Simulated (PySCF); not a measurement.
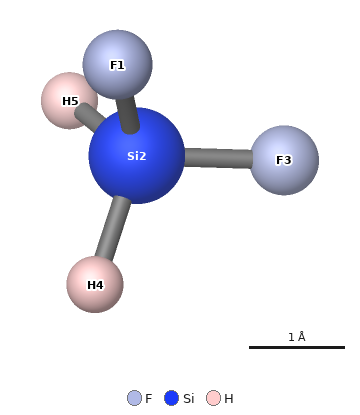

**Figure 1.** The input geometry (ball-and-stick view, seen at a tilt; atoms are numbered from 1 in the order of the input). Bond lengths as drawn: F–Si 1.59 Å and H–Si 1.47 Å.

Single-point calculation, with input and output: SiH2F2 (charge +1)

System: SiH2F2, charge +1, multiplicity 2.
Method: B2PLYP/aug-cc-pVDZ, UKS (PySCF 2.14.0).

The geometry is that of the parent species in another charge or spin state. The geometry comes from this level: PBE0-D4/def2-TZVP.

## The input (calc.py)
```python
from pyscf import gto, dft, mp

mol = gto.M(
    atom=[
    ('F', (-1.079010, 0.538200, 0.980720)),
    ('Si', (-0.005220, -0.000540, -0.054090)),
    ('F', (1.247630, -0.520590, 0.766910)),
    ('H', (-0.590470, -1.138740, -0.786300)),
    ('H', (0.427070, 1.121680, -0.907250)),
],
    charge=1,
    spin=1,
    verbose=3,
    max_memory=1860,
    basis='aug-cc-pvdz',
)

myscf = dft.UKS(mol, xc='0.53*HF + 0.47*B88, 0.73*LYP')
myscf.grids.level = 5
myscf.conv_tol = 1e-10
myscf.kernel()
if not myscf.converged:
    myscf = myscf.newton().run(myscf.mo_coeff, myscf.mo_occ)

pt = mp.MP2(myscf, frozen=7).run()
energy = myscf.e_tot + 0.27 * pt.e_corr
print('PT2 part  %.8f' % (0.27 * pt.e_corr))
print('E(%s) = %.9f' % ('B2PLYP', energy))
```

Launched with:
```bash
OMP_NUM_THREADS=1 python calc.py
```

## What the program printed
```
WARN: HOMO -0.368203843625752 >= LUMO -0.368203843625754

converged SCF energy = -489.620897824715  <S^2> = 0.77294329  2S+1 = 2.0228132
E(UMP2) = -490.240790291809  E_corr = -0.619892467094284
E(SCS-UMP2) = -490.219996924964  E_corr = -0.599099100248961
PT2 part  -0.16737097
E(B2PLYP) = -489.788268791
```

## Results in brief

| quantity | value |
| --- | --- |
| outcome | converged |
| total energy | −489.788269 hartree |
| SCF energy | −489.620898 hartree |
| basis functions | 91 |
| ⟨S²⟩ | 0.773 |
| hardware | 1 thread of Arm Neoverse V1, 24 GiB of memory available, shared host |
| wall time | 27 s |
| peak memory | 0.46 GiB |

## Notes

Further notes kept with the run: dipole of an ion depends on the origin.
